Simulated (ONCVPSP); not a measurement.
Pseudopotential generation, with input and output: Sb

System: antimony (Sb, Z = 51), core [Kr], reference valence 4d10 5s1 5p4, valence charge 15.
Method: ONCV potential, PBE, scalar-relativistic, made with ONCVPSP 4.0.1.

## The input
```
# ATOM AND REFERENCE CONFIGURATION
# atsym  z   nc   nv     iexc    psfile
  Sb 51.00    8    3        4      upf
#
#   n    l    f
    1    0    2.00
    2    0    2.00
    2    1    6.00
    3    0    2.00
    3    1    6.00
    3    2   10.00
    4    0    2.00
    4    1    6.00
    4    2   10.00
    5    0    1.00
    5    1    4.00
#
# PSEUDOPOTENTIAL AND OPTIMIZATION
# lmax
    2
#
#   l,   rc,      ep,       ncon, nbas, qcut
    0    1.55    0.00    5    9    4.80
    1    1.70    0.00    3    7    4.00
    2    1.60    0.00    4    9    9.30
#
# LOCAL POTENTIAL
# lloc, lpopt,  rc(5),   dvloc0
    4    5    1.00    0.00
#
# VANDERBILT-KLEINMAN-BYLANDER PROJECTORs
# l, nproj, debl
    0    3    0.50
    1    2    1.00
    2    2    0.40
#
# MODEL CORE CHARGE
# icmod, fcfact, rcfact
    3    2.50    1.10
#
# LOG DERIVATIVE ANALYSIS
# epsh1, epsh2, depsh
   -3.00    5.00    0.02
#
# OUTPUT GRID
# rlmax, drl
    6.00    0.01
#
# TEST CONFIGURATIONS
# ncnf
    4
# nvcnf
#   n    l    f
    3
    4    2   10.00
    5    0    2.00
    5    1    3.00
#
    3
    4    2   10.00
    5    0    2.00
    5    1    2.00
#
    3
    4    2   10.00
    5    0    2.00
    5    1    1.00
#
    3
    4    2    9.00
    5    0    2.00
    5    1    3.00
#
```

Command:
```bash
oncvpsp.x < Sb.dat > Sb.out
```

## The program's output (extracts)
```
ONCVPSP  (Optimized Norm-Conservinng Vanderbilt PSeudopotential)
scalar-relativistic version 4.0.1

#   n    l    f        energy (Ha)
    1    0    2.00    -1.1137722E+03
    2    0    2.00    -1.6952828E+02
    2    1    6.00    -1.5219531E+02
    3    0    2.00    -3.3280315E+01
    3    1    6.00    -2.7630746E+01
    3    2   10.00    -1.9011879E+01
    4    0    2.00    -5.5234795E+00
    4    1    6.00    -3.7942120E+00
    4    2   10.00    -1.2827354E+00
    5    0    1.00    -5.0073549E-01
    5    1    4.00    -1.9868033E-01

Reference configufation results
  iterations    26
  all-electron total energy (Ha)   -6.48115270D+03

Begin loop to  construct optimized pseudo wave functions
and semi-local pseudopoentials for all angular momenta

WARNING wellstate: negative energy specified for n= 6 l=  0
WARNING scattering state with energy  0.25000000
WARNING will be used for the first projector

   Wellstate for l =  0  n =  6
     eigenvalue =   0.2500
     asymptotic potential =   0.7500
     half-point radius =  5.7098

   Wellstate for l =  0  n =  7
     eigenvalue =   0.7500
     asymptotic potential =   1.2500
     half-point radius =  6.4773

Calculating optimized projector #   1

 for l=   0

    Fraction of norm inside rc  0.184425
    Optimizing pswf for qcut=   4.81 a_B^-1,  ecut=  11.58 Ha

optimize: ERROR ps0norm > uunorm, code will stop
```

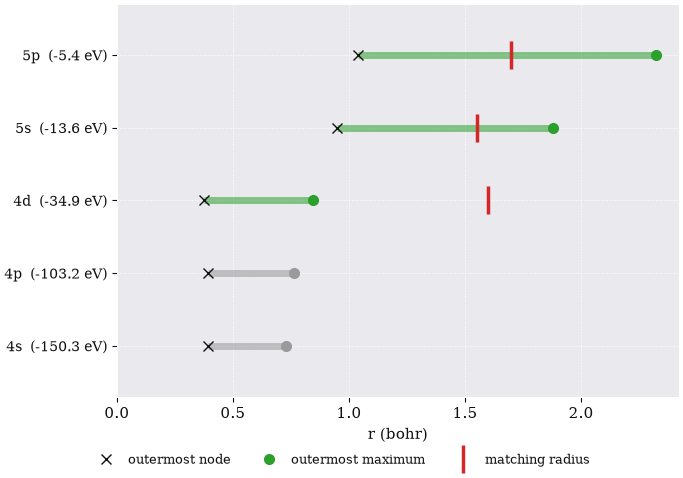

Outer shells of the all-electron reference atom: each bar runs from the outermost node (or the nucleus) to the outermost maximum of u(r); the tick is the radius chosen for the pseudo-wave. Shells without a tick have no pseudo-wave of their own. Levels, nodes and maxima are from ld1.x, scalar-relativistic.

- Radii against the shells: 4d: 1.60 bohr, outside the maximum; 5s: 1.55 bohr, between node and maximum; 5p: 1.70 bohr, between node and maximum.

## What the run reported

| quantity | value |
| --- | --- |
| outcome | ended with an error |
| hardware | 1 CPU thread, shared host |

## What went wrong

The generator stopped with the message “optimize: ERROR ps0norm > uunorm, code will stop”. In words: the continuity conditions at rc already need more norm inside rc than the all-electron wave has, so norm conservation cannot be met. It was at work on the s channel when it stopped.

The ONCVPSP run behind this lasted 0.45 s of wall time on one thread (processor not recorded).
